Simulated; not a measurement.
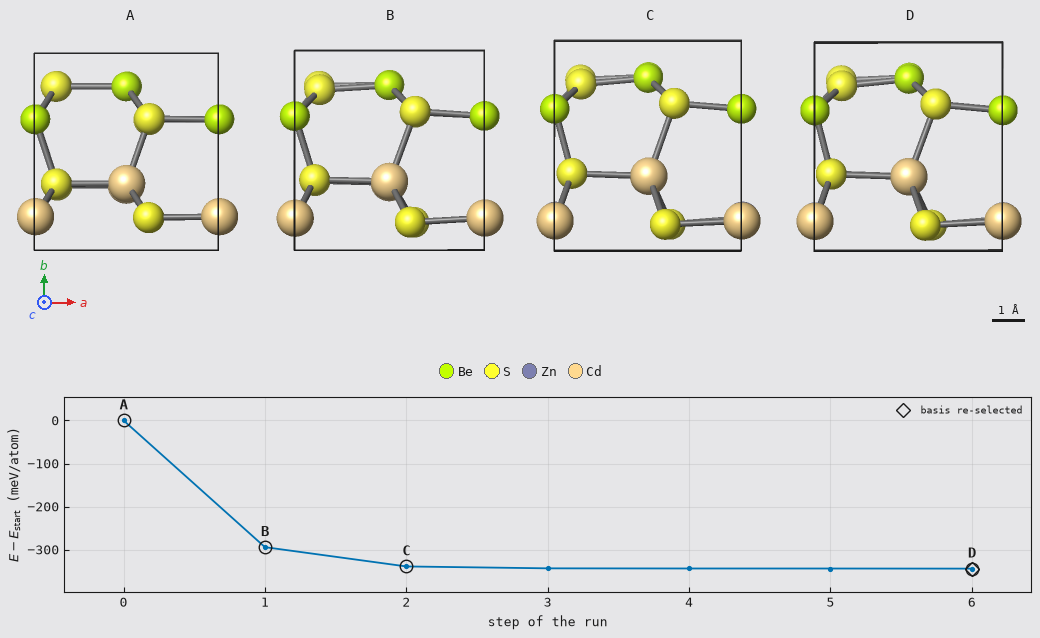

Frames of a relaxation of a crystal of Be4ZnCd3S8 (a generated structure, set up in P1) (coarse preliminary run), marked on the history of the run. The picture is a ball-and-stick view of the cell of the calculation, reduced to other axes, seen along the c axis. Lengths and directions refer to the drawn axes.

Case: elements placed on the wurtzite lattice with like neighbours.

Theory: DFT PBEsol, scalar-relativistic, plane waves, PAW. (plane-wave cutoff 420 eV; k-point mesh 2 × 2 × 2; occupations gaussian; smearing width 0.1 eV; mesh shifted by (0.5, 0.5, 0.5); no spin polarisation; cell and atoms relaxed; force threshold 0.04 eV/Å; at most 50 steps)

Describe the path.

Answer. Over 5 accepted moves (6 points after the start) the energy falls by 344 meV per atom. Largest force component: 3.9 eV/Å at the start, 0.027 eV/Å at the end. Pressure: 16.84 GPa at the start and −0.01 GPa at the end. The SCF was repeated once at an unchanged geometry on a basis and grid sized afresh for the cell, which shifted the energy by 0.3 meV per atom at most. The largest moves relative to the cell, 0.34 Å, are those of S atoms. By element the largest moves are S 0.34 Å, Cd 0.18 Å, Zn 0.14 Å, Be 0.07 Å. The drawn cell changes as follows: a 5.880 → 6.005 Å (+2.1 %), b 7.259 → 7.606 Å (+4.8 %), c 7.259 → 7.308 Å (+0.7 %), α 120.0° → 119.2°; the volume changes by +8.6 %. Among the contacts that change: Cd–S 2.192 → 2.472 Å, Cd–S 2.204 → 2.483 Å, Cd–S 2.220 → 2.479 Å, Cd–S 2.238 → 2.474 Å. Among the angles between lasting bonds that change: Be–S–Zn 109.3° → 125.7°, Cd–S–Cd 108.6° → 92.8°, S–Cd–S 110.8° → 95.4°. The space group stays P1 (No. 1). The run took 22 s on 4 threads of Arm Neoverse V2 (shared host), peak memory 0.78 GiB. From step 0 to 1: S atoms move most (0.20 Å), volume +7.0 %, energy −294 meV per atom. From step 1 to 2: an S atom moves most (0.15 Å), volume +0.4 %, energy −44.8 meV per atom. From step 2 to 6: an S atom moves most (0.05 Å), volume +1.0 %, energy −5.1 meV per atom.
